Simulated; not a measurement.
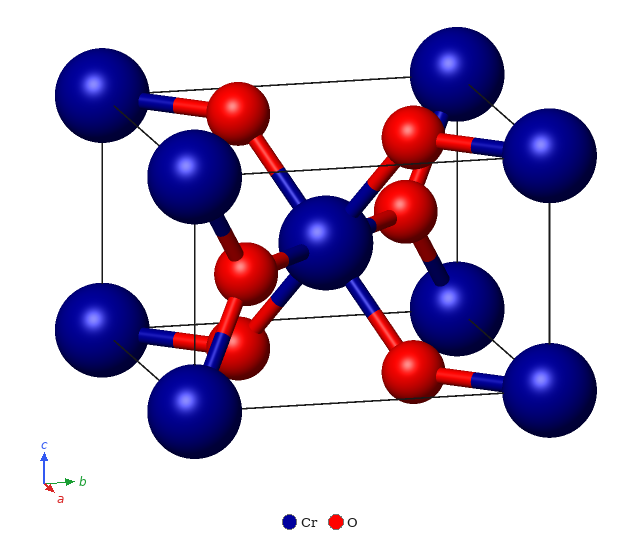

Ball-and-stick representation of a periodic structure, projected slightly off an axis. One conventional unit cell is outlined, and atoms on its boundary appear in each equivalent place. Cell: a = 4.50 Å, b = 4.50 Å, c = 2.96 Å, α = 90.00°, β = 90.00°, γ = 90.00°.

The picture shows a generated cell, made by putting these elements into a known structure type (the compound may or may not exist in this form); the geometry isn't optimised. A calculation with the program used it as input.

**In words:**

It has the composition CrO2. It belongs to space group P4_2/mnm (No. 136) and has a primitive tetragonal lattice. Type of structure: rutile. It has 6 atoms to the cell (2 Cr, 4 O). Cr is surrounded by six O in a distorted octahedral arrangement at about 1.9 Å. O is linked to three Cr at about 1.9 Å. Not all metal-metal contacts are counted. The bonds build a three-dimensional framework.

All computed values are from DFT, PAW plane waves, r2SCAN. Settings: plane-wave cutoff 500 eV, a 5×5×8 grid in reciprocal space, Fermi-Dirac smearing of 0.078 eV, collinear spins.

**Which atoms carry magnetic moments in this run, and how do they order?**

The state reached is ferromagnetic. Sizes: Cr 1.9 μB; net moment 4.0 μB in the run's cell of 6 atoms.

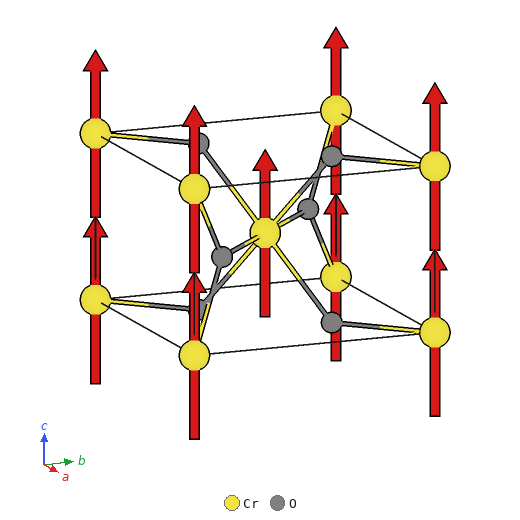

Site moments above 0.25 μB as arrows, small induced ones on non-metal atoms left out (red along the largest or up, blue against, purple across). The run's cell of 6 atoms is drawn.

**Classify it as metallic or gapped, with the value.**

A metal: bands cross the Fermi level.

**What charge does Bader's analysis assign to each element?**

Cr +2.07 e; O -1.03 e.

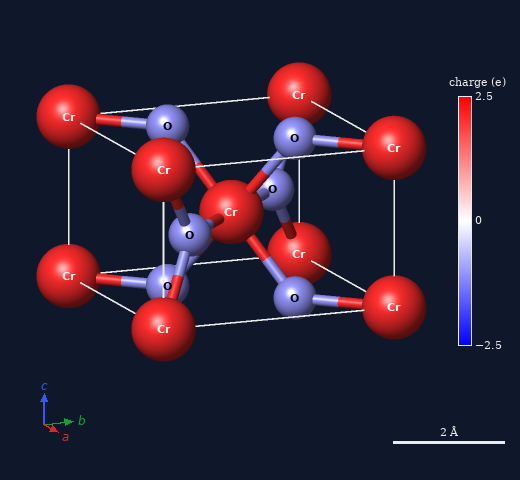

The atoms coloured by those charges. The run's cell of 6 atoms is drawn.

**Is this an equilibrium geometry for the method given?**

No. The largest force is 0.03 eV/Å, on O. The pressure is -12.9 GPa, so the cell would contract.

The run behind this (6 atoms in its input) needed 48 s of wall time on one thread (processor not recorded). Command: `dft run input.yaml --threads 1 --pin off --max-ram 2560MiB --backend cpu --events-out ev --progress --plain --runs-dir out`. The program was a development build.
